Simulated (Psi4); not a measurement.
**Geometry relaxation, with input and output: BF (part 1 of 2)**

- system: BF (13768-60-0), SMILES [B]F
- method: r2SCAN-3c/def2-mTZVPP, RKS (Psi4 1.11)

The atoms were displaced at random from an optimised geometry.

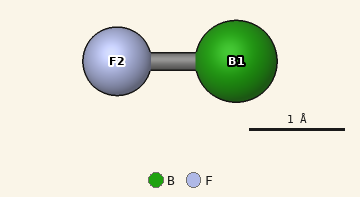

Figure 1. The input geometry (ball-and-stick view, seen on its broad side; atoms are numbered from 1 in the order of the input). Bond lengths as drawn: B–F 1.25 Å.

Input (run.py):
```python
import psi4

psi4.set_memory(1600000000)
psi4.set_num_threads(1)
psi4.set_output_file('psi4.out', False)

mol = psi4.geometry("""
0 1
B
F 1 1.253146
units angstrom
""")

psi4.set_options({
    'geom_maxiter': 60,
})

e_tot, wfn = psi4.optimize('r2scan-3c', return_wfn=True)
print(f'total energy {e_tot:.8f} hartree = {e_tot * 27.211386:.5f} eV')
print(mol.to_string(dtype='xyz', units='Angstrom'))
```

Launched with:
```bash
python run.py
```

What the program printed:
```
Psi4 1.11 release

gradient() will perform analytic gradient computation.

   => Loading Basis Set <=

    Name: DEF2-MTZVPP
    Role: ORBITAL
    Keyword: BASIS

   => R2SCAN3C: Empirical Dispersion <=

        a1 =       0.420000
        a2 =       5.650000
       alp =      16.000000
        s6 =       1.000000
        s8 =       0.000000
        s9 =       2.000000
        ga =       2.000000
        gc =       1.000000
        wf =       6.000000

         ---------------------------------------------------------
                                   SCF
                              RKS Reference
                        1 Threads,   1525 MiB Core
         ---------------------------------------------------------

  ==> Geometry <==

    Molecular point group: c2v
    Full point group: C_inf_v

    Geometry (in Angstrom), charge = 0, multiplicity = 1:

       Center              X                  Y                   Z               Mass
    ------------   -----------------  -----------------  -----------------  -----------------
         B            0.000000000000     0.000000000000    -0.793388569198    11.009305360000
         F            0.000000000000     0.000000000000     0.459757430802    18.998403162730

  Running in c2v symmetry.

  Rotational constants: A = ************  B =      1.54010  C =      1.54010 [cm^-1]
  Rotational constants: A = ************  B =  46171.04141  C =  46171.04141 [MHz]
  Nuclear repulsion =   19.002553956322725

  Charge       = 0
  Multiplicity = 1
  Electrons    = 14
  Nalpha       = 7
  Nbeta        = 7

  ==> Algorithm <==

  SCF Algorithm Type is DF.
  DIIS enabled.
  MOM disabled.
  Fractional occupation disabled.
  Guess Type is SAD.
  Energy threshold   = 1.00e-08
  Density threshold  = 1.00e-08
  Integral threshold = 1.00e-12

  ==> Primary Basis <==

  Basis Set: DEF2-MTZVPP
    Blend: DEF2-MTZVPP
    Number of shells: 19
    Number of basis functions: 43
    Number of Cartesian functions: 46
    Spherical Harmonics?: true
    Max angular momentum: 2

  ==> DFT Potential <==

   => LibXC <=

    Version 7.1.2

   => Composite Functional: R2SCAN3C <=

    Deriv               =              1
    GGA                 =           TRUE
    Meta                =           TRUE

    Exchange Hybrid     =          FALSE
    MP2 Hybrid          =          FALSE

   => Exchange Functionals <=

    1.0000   XC_MGGA_X_R2SCAN

   => Correlation Functionals <=

    1.0000   XC_MGGA_C_R2SCAN

   => LibXC Density Thresholds  <==

    XC_MGGA_C_R2SCAN:  1.00E-15
    XC_MGGA_X_R2SCAN:  1.00E-11

   => Molecular Quadrature <=

    Radial Scheme          =       TREUTLER
    Pruning Scheme         =           NONE
    Nuclear Scheme         =       TREUTLER

    Blocking Scheme        =         OCTREE
    BS radius alpha        =              1
    Pruning alpha          =              1
    Radial Points          =             75
    Spherical Points       =            302
    Total Points           =          44049
    Total Blocks           =            406
    Max Points             =            255
    Max Functions          =             43
    Weights Tolerance      =       1.00E-15

   => Loading Basis Set <=

    Name: (DEF2-MTZVPP AUX)
    Role: JKFIT
    Keyword: DF_BASIS_SCF

  ==> Integral Setup <==

  DFHelper Memory: AOs need 0.003 GiB; user supplied 0.991 GiB.
  SCF_SUBTYPE=INCORE selected. In-core MEM_DF algorithm will be used.
  Using in-core AOs.

  ==> MemDFJK: Density-Fitted J/K Matrices <==

    J tasked:                   Yes
    K tasked:                    No
    wK tasked:                   No
    Memory [MiB]:              1014
    Algorithm:                 Core
    Schwarz Cutoff:           1E-12
    Mask sparsity (%):       0.1082
    Fitting Condition:        1E-10

   => Auxiliary Basis Set <=

  Basis Set: (DEF2-MTZVPP AUX)
    Blend: DEF2-UNIVERSAL-JKFIT
    Number of shells: 50
    Number of basis functions: 152
    Number of Cartesian functions: 182
    Spherical Harmonics?: true
    Max angular momentum: 4

  Cached 100.0% of DFT collocation blocks in 0.127 [GiB].

  Minimum eigenvalue in the overlap matrix is 3.5448239878E-03.
  Reciprocal condition number of the overlap matrix is 8.0768836367E-04.
    Using symmetric orthogonalization.

  ==> Pre-Iterations <==

  SCF Guess: Superposition of Atomic Densities via on-the-fly atomic UHF (no occupation information).

   -------------------------
    Irrep   Nso     Nmo
   -------------------------
     A1        22      22
     A2         3       3
     B1         9       9
     B2         9       9
   -------------------------
    Total      43      43
   -------------------------

  ==> Iterations <==

                           Total Energy        Delta E     RMS |[F,P]|

   @DF-RKS iter SAD:  -124.24420380473433   -1.24244e+02   0.00000e+00
   @DF-RKS iter   1:  -124.61584566338632   -3.71642e-01   1.29111e-02 ADIIS/DIIS
   @DF-RKS iter   2:  -124.57979172145029    3.60539e-02   1.93948e-02 ADIIS/DIIS
   @DF-RKS iter   3:  -124.64598923512860   -6.61975e-02   3.26840e-03 ADIIS/DIIS
   @DF-RKS iter   4:  -124.64916765880636   -3.17842e-03   2.62779e-04 ADIIS/DIIS
   @DF-RKS iter   5:  -124.64918068531752   -1.30265e-05   5.37439e-05 DIIS
   @DF-RKS iter   6:  -124.64918135572083   -6.70403e-07   3.68479e-06 DIIS
   @DF-RKS iter   7:  -124.64918136190025   -6.17942e-09   8.89154e-07 DIIS
   @DF-RKS iter   8:  -124.64918136208340   -1.83149e-10   3.61576e-08 DIIS
   @DF-RKS iter   9:  -124.64918136208395   -5.54223e-13   5.30175e-09 DIIS
  Energy and wave function converged.

  ==> Post-Iterations <==

   Electrons on quadrature grid:
      Ntotal   =   14.0000032310 ; deviation = 3.231e-06

    Orbital Energies [Eh]
    ---------------------

    Doubly Occupied:

       1A1   -24.579863     2A1    -6.730971     3A1    -1.266204
       4A1    -0.584089     1B2    -0.495398     1B1    -0.495398
       5A1    -0.256640

    Virtual:

       2B1    -0.063986     2B2    -0.063986     6A1     0.070841
       7A1     0.141547     3B1     0.177670     3B2     0.177670
       8A1     0.326161     9A1     0.571426     4B2     0.577471
       4B1     0.577471     1A2     0.674882    10A1     0.674883
      11A1     0.685519     5B1     0.783141     5B2     0.783141
      12A1     0.833624    13A1     0.916067     6B1     0.962881
       6B2     0.962881    14A1     1.584724     2A2     1.584725
      15A1     1.648179     7B1     1.966326     7B2     1.966326
      16A1     2.133461     8B2     3.156903     8B1     3.156903
      17A1     3.210462     3A2     3.251633    18A1     3.251636
       9B2     3.358633     9B1     3.358633    19A1     3.719981
      20A1     4.476704    21A1    13.605846    22A1    56.909761

    Final Occupation by Irrep:
             A1    A2    B1    B2
    DOCC [     5,    0,    1,    1 ]
    NA   [     5,    0,    1,    1 ]
    NB   [     5,    0,    1,    1 ]

  @DF-RKS Final Energy:  -124.64918136208395

   => Energetics <=

    Nuclear Repulsion Energy =             19.0025539563227248
    One-Electron Energy =                -209.1564760540197483
    Two-Electron Energy =                  79.8922068871261359
    DFT Exchange-Correlation Energy =     -14.3883304143774957
    Empirical Dispersion Energy =           0.0008642628644332
    VV10 Nonlocal Energy =                  0.0000000000000000
    Total Energy =                       -124.6491813620839508

Computation Completed

Properties will be evaluated at   0.000000,   0.000000,   0.000000 [a0]

Properties computed using the SCF density matrix

 Multipole Moments:

 ------------------------------------------------------------------------------------
     Multipole            Electronic (a.u.)      Nuclear  (a.u.)        Total (a.u.)
 ------------------------------------------------------------------------------------

 L = 1.  Multiply by 2.5417464519 to convert [e a0] to [Debye]
 Dipole X            :          0.0000000            0.0000000            0.0000000
 Dipole Y            :          0.0000000            0.0000000            0.0000000
 Dipole Z            :          0.1331206            0.3229051            0.4560258
 Magnitude           :                                                    0.4560258

 ------------------------------------------------------------------------------------

	total time  =          4 seconds =       0.07 minutes

         ------------------------------------------------------------
                                   SCF GRAD
         ------------------------------------------------------------

  ==> Geometry <==

    Molecular point group: c2v
    Full point group: C_inf_v

    Geometry (in Angstrom), charge = 0, multiplicity = 1:

       Center              X                  Y                   Z               Mass
    ------------   -----------------  -----------------  -----------------  -----------------
         B            0.000000000000     0.000000000000    -0.793388569198    11.009305360000
         F            0.000000000000     0.000000000000     0.459757430802    18.998403162730

  Nuclear repulsion =   19.002553956322725

  ==> Basis Set <==

  Basis Set: DEF2-MTZVPP
    Blend: DEF2-MTZVPP
    Number of shells: 19
    Number of basis functions: 43
    Number of Cartesian functions: 46
    Spherical Harmonics?: true
    Max angular momentum: 2

  ==> DFJKGrad: Density-Fitted SCF Gradients <==

    Gradient:                    1
    J tasked:                  Yes
    K tasked:                   No
    wK tasked:                  No
    Integrals threads:           1
    Memory [MiB]:             1144
    Schwarz Cutoff:          1E-12
    Fitting Condition:       1E-10

   => Auxiliary Basis Set <=

  Basis Set: (DEF2-MTZVPP AUX)
    Blend: DEF2-UNIVERSAL-JKFIT
    Number of shells: 50
    Number of basis functions: 152
    Number of Cartesian functions: 182
    Spherical Harmonics?: true
    Max angular momentum: 4

   => Molecular Quadrature <=

    Radial Scheme          =       TREUTLER
    Pruning Scheme         =           NONE
    Nuclear Scheme         =       TREUTLER

    Blocking Scheme        =         OCTREE
    BS radius alpha        =              1
    Pruning alpha          =              1
    Radial Points          =             75
    Spherical Points       =            302
    Total Points           =          44049
    Total Blocks           =            406
    Max Points             =            255
    Max Functions          =             43
    Weights Tolerance      =       1.00E-15

  -Total Gradient:
     Atom            X                  Y                   Z
    ------   -----------------  -----------------  -----------------
       1        0.000000000000    -0.000000000000     0.014670518413
       2        0.000000000000     0.000000000000    -0.015058070214

	total time  =          0 seconds =       0.00 minutes

    			-----------------------------------------

    			 OPTKING 3.0: for geometry optimizations

    			        with contributions from

    			-----------------------------------------

	                            ===> Fragment 1 <==

	 Z (Atomic Numbers)          Masses                          Geom
	       5.000000            11.009305          0.00000000  0.00000000 -1.49928711
	       9.000000            18.998403          0.00000000  0.00000000  0.86881563

	 - Coordinate -           - BOHR/RAD -       - ANG/DEG -
	 R(1,2)           =         2.368103           1.253146

	        --- Internal Coordinate Step in ANG or DEG, aJ/ANG or AJ/DEG ---
	-------------------------------------------------------------------------------
	           Coordinate      Previous         Force          Change          New
	           ----------      --------        ------          ------        ------
	               R(1,2)       1.25315        0.12246        0.00958       1.26273
	-------------------------------------------------------------------------------

	                                 ==> Convergence Check <==

	Measures of convergence in internal coordinates in au.

	Criteria marked as inactive (o), active & met (*), and active & unmet ( ).

	----------------------------------------------------------------------------------------------~
	   Step    Total Energy     Delta E     Max Force     RMS Force      Max Disp      RMS Disp   ~
	----------------------------------------------------------------------------------------------~
	  Convergence Criteria     1.00e-06 *    3.00e-04 *             o    1.20e-03 *             o~
	----------------------------------------------------------------------------------------------~
	     1    -124.64918136   -1.25e+02      1.49e-02      1.49e-02 o    1.81e-02      1.81e-02 o  ~
	----------------------------------------------------------------------------------------------

Next Geometry in Ang
	Fragment 1 (Ang)

	    B   0.0000000000   0.0000000000  -0.7981782690
	    F   0.0000000000   0.0000000000   0.4645471306

    Structure for next step:
    Molecular point group: c2v
    Full point group: C_inf_v

    Geometry (in Angstrom), charge = 0, multiplicity = 1:

    B
    F             1    1.262725

gradient() will perform analytic gradient computation.

  ==> Geometry <==

    Molecular point group: c2v
    Full point group: C_inf_v

    Geometry (in Angstrom), charge = 0, multiplicity = 1:

       Center              X                  Y                   Z               Mass
    ------------   -----------------  -----------------  -----------------  -----------------
         B            0.000000000000     0.000000000000    -0.799453453965    11.009305360000
         F            0.000000000000     0.000000000000     0.463271945564    18.998403162730

  Running in c2v symmetry.

  Rotational constants: A = ************  B =      1.51682  C =      1.51682 [cm^-1]
  Rotational constants: A = ************  B =  45473.16493  C =  45473.16493 [MHz]
  Nuclear repulsion =   18.858395094476201

  Charge       = 0
  Multiplicity = 1
  Electrons    = 14
  Nalpha       = 7
  Nbeta        = 7

  ==> Algorithm <==

  SCF Algorithm Type is DF.
  DIIS enabled.
  MOM disabled.
  Fractional occupation disabled.
  Guess Type is READ.
  Energy threshold   = 1.00e-08
  Density threshold  = 1.00e-08
  Integral threshold = 1.00e-12

   => Molecular Quadrature <=

    Radial Scheme          =       TREUTLER
    Pruning Scheme         =           NONE
    Nuclear Scheme         =       TREUTLER

    Blocking Scheme        =         OCTREE
    BS radius alpha        =              1
    Pruning alpha          =              1
    Radial Points          =             75
    Spherical Points       =            302
    Total Points           =          44044
    Total Blocks           =            406
    Max Points             =            256
    Max Functions          =             43
    Weights Tolerance      =       1.00E-15

   => Loading Basis Set <=

    Name: DEF2-MTZVPP
    Role: ORBITAL
    Keyword: BASIS

  Reading orbitals from file scr/output.180.npy, no projection.

   => Auxiliary Basis Set <=

  Basis Set: (DEF2-MTZVPP AUX)
    Blend: DEF2-UNIVERSAL-JKFIT
    Number of shells: 50
    Number of basis functions: 152
    Number of Cartesian functions: 182
    Spherical Harmonics?: true
    Max angular momentum: 4

  Cached 100.0% of DFT collocation blocks in 0.127 [GiB].

  Minimum eigenvalue in the overlap matrix is 3.6403371623E-03.
  Reciprocal condition number of the overlap matrix is 8.3129696303E-04.
    Using symmetric orthogonalization.

  ==> Pre-Iterations <==

  SCF Guess: Orbitals guess was supplied from a previous computation.
```

Time and hardware: the Psi4 run behind this (2 atoms in its input) took 11 s on one thread of Intel Xeon at 2.6 GHz (Ice Lake). The host was shared with other jobs, which can slow a run.
